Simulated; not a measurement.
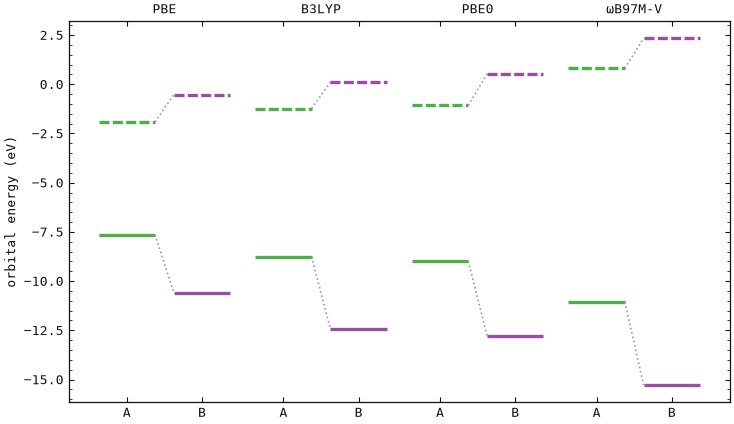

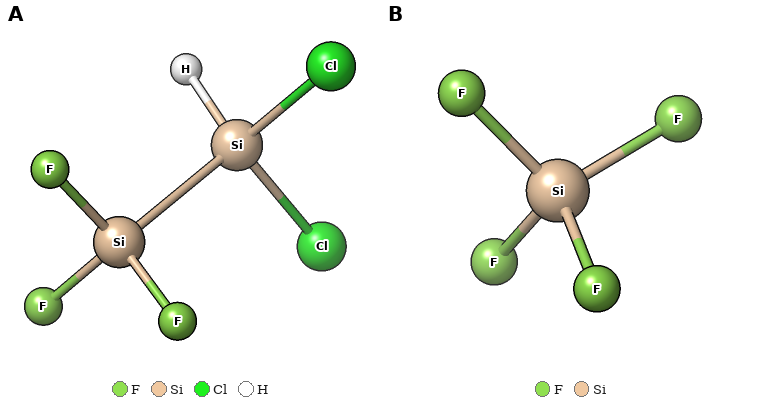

One change: A, Si₂HCl₂F₃ (SMILES F[Si](F)(F)[SiH](Cl)Cl), becomes B, SiF₄ (SMILES F[Si](F)(F)F). SiHCl₂ (bound through Si) on Si is replaced by F. HOMO (solid) and LUMO (dashed) computed in def2-TZVPP at PBE0-D4/def2-TZVP geometries, both minima by their frequencies, gas phase. Empty levels above zero depend strongly on the basis.

**What does the change do to HOMO and LUMO?**

PBE: the HOMO falls by 2.94 eV, the LUMO rises by 1.39 eV, and the separation goes from 5.73 to 10.06 eV. B3LYP: the HOMO falls by 3.68 eV, the LUMO rises by 1.35 eV, and the separation goes from 7.53 to 12.56 eV. PBE0: the HOMO falls by 3.79 eV, the LUMO rises by 1.60 eV, and the separation goes from 7.91 to 13.30 eV. ωB97M-V: the HOMO falls by 4.22 eV, the LUMO rises by 1.53 eV, and the separation goes from 11.88 to 17.62 eV.

**Do the functionals agree on the effect?**

They agree on the direction for both levels; the HOMO shift lies between −4.22 and −2.94 eV and the LUMO shift between 1.35 and 1.60 eV, while the separations themselves differ by up to 7.6 eV between functionals.
